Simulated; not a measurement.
## Electronic structure of BGaHO (SMILES O=[B][GaH]) (doublet) in real space

Input

```
basis:
  gaussian:
    orbitals: def2-TZVPD
crystal:
  periodic: [false, false, false]
  atoms:
    - {symbol: B, position_ang: [-1.224193, 0.720434, -0.021466]}
    - {symbol: Ga, position_ang: [0.424386, -0.468271, -0.558848]}
    - {symbol: O, position_ang: [-2.129152, 1.491100, 0.209895]}
    - {symbol: H, position_ang: [0.629386, -1.920184, 0.075665]}
magnetization:
  spin_polarized: true
  initial_magnetization: 1
hamiltonian:
  xc: {name: PBE0}
output: {forces: true, orbitals: {seedname: orbitals}}
```

Run with:

```sh
dft run input.yaml --threads 1 --pin off --max-ram 2610MiB --events-out events.jsonl --progress --plain --runs-dir runs
```

Geometry: B3LYP/6-31G*.

Method: isolated molecule in a Gaussian basis; Kohn-Sham density functional theory, functional PBE0.

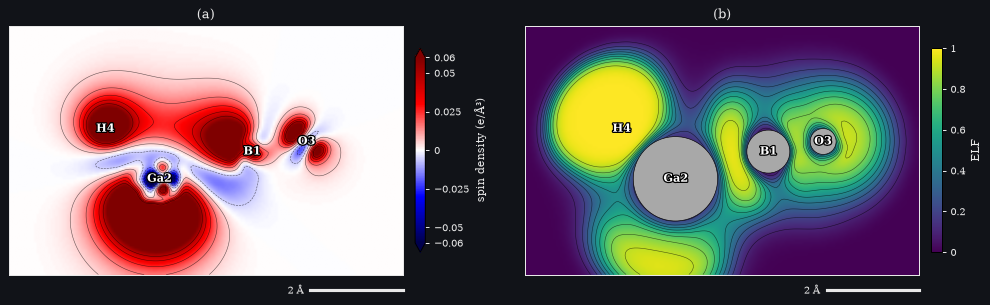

Figure 1. (a) spin density; (b) ELF on the molecular plane. Grey discs cover the atomic cores in the ELF map.

**Interpret the plot.**

Atoms in the plane: B, Ga, O and H. B–O (1.21 Å): the ELF peaks at about 0.85 between the atoms: a polar covalent bond. Ga–B (2.10 Å): the ELF peaks at about 0.95 in the valence shell of B, 0.8 Å from its nucleus, and is about 0.70 at the midpoint. Ga–H (1.60 Å): the ELF climbs to about 1 towards the hydrogen. The ELF also peaks beside O3, away from the bonds: non-bonding electrons, paired or unpaired. The unpaired spin (1 electron) lies mostly on Ga2 (about 0.8), B1 (about 0.1) and H4 (about 0.1), in electrons by Hirshfeld's partition.

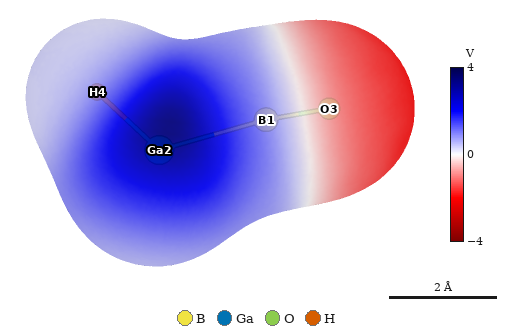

Figure 2. The electrostatic potential painted on the density surface at 0.002 e/bohr³, seen across its widest extent; red is negative and blue positive.

**Where is the surface potential most negative and most positive?**

The most negative region (about −1.9 V) lies over O3, the most positive (about +3.4 V) over Ga2. O3 is a likely acceptor of a hydrogen bond.

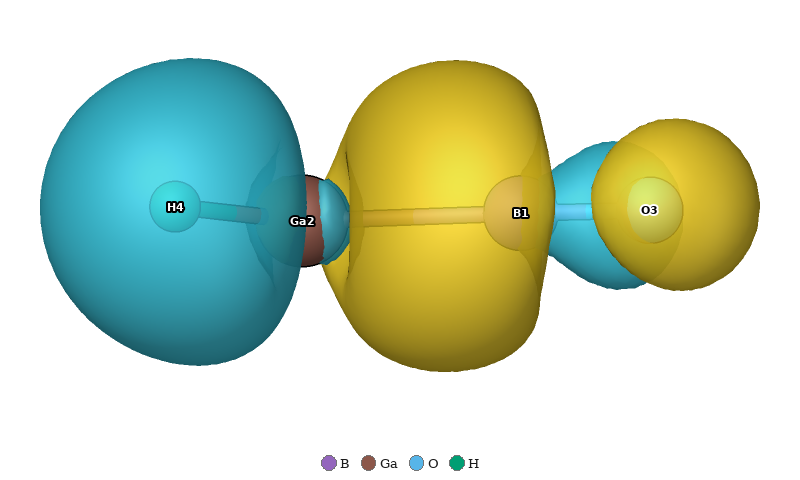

Figure 3. The HOMO (β) at ±0.08 Å⁻³ᐟ² (yellow and cyan are the two phases), seen from one side.

**Describe this orbital and give its energy.**

It lies mainly on Ga2 (about 35 %), H4 (about 30 %), B1 (about 25 %) and O3 (about 10 %); it is symmetric in the molecular plane (an in-plane orbital: σ, lone-pair or in-plane π type). Its energy is −9.20 eV.

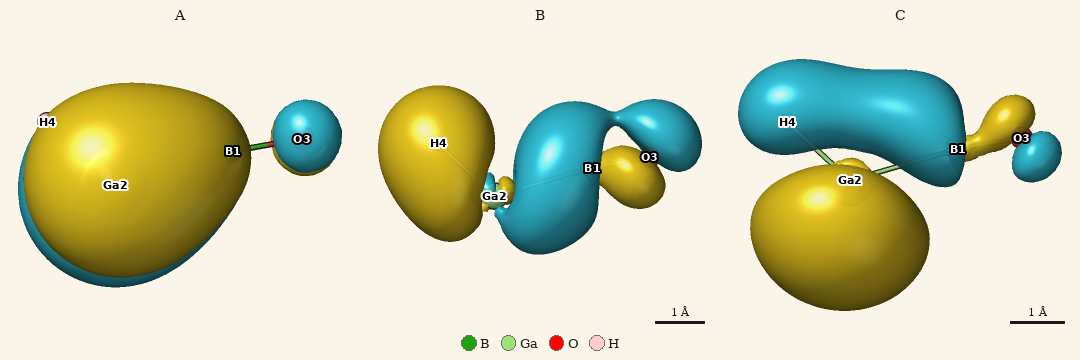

Figure 4. Three frontier orbitals at ±0.08 Å⁻³ᐟ² (yellow and cyan are the two phases), in no order.

**Order the three orbitals by energy and name them. All are α orbitals.**

B is the HOMO−1 (α) (−9.60 eV). Its weight (Hirshfeld) is mainly on Ga2 (about 30 %), B1 (about 25 %), H4 (about 25 %) and O3 (about 15 %); it is symmetric in the molecular plane (an in-plane orbital: σ, lone-pair or in-plane π type). C is the HOMO (α) (−6.41 eV). By Hirshfeld shares it lies mainly on Ga2 (about 75 %), B1 (about 15 %) and H4 (about 10 %); it is symmetric in the molecular plane (an in-plane orbital: σ, lone-pair or in-plane π type). A is the LUMO (α) (−3.05 eV). Its weight (Hirshfeld) is mainly on Ga2 (about 75 %) and B1 (about 15 %); it changes sign across the molecular plane (π type).

**What is the gap between the highest occupied and lowest empty α orbitals?**

3.36 eV between the orbital energies.

Cost: the run behind this (4 atoms in its input) needed 5.4 s on one thread of Intel Xeon 6975P-C (Granite Rapids). The host was shared, and the program was a development build.
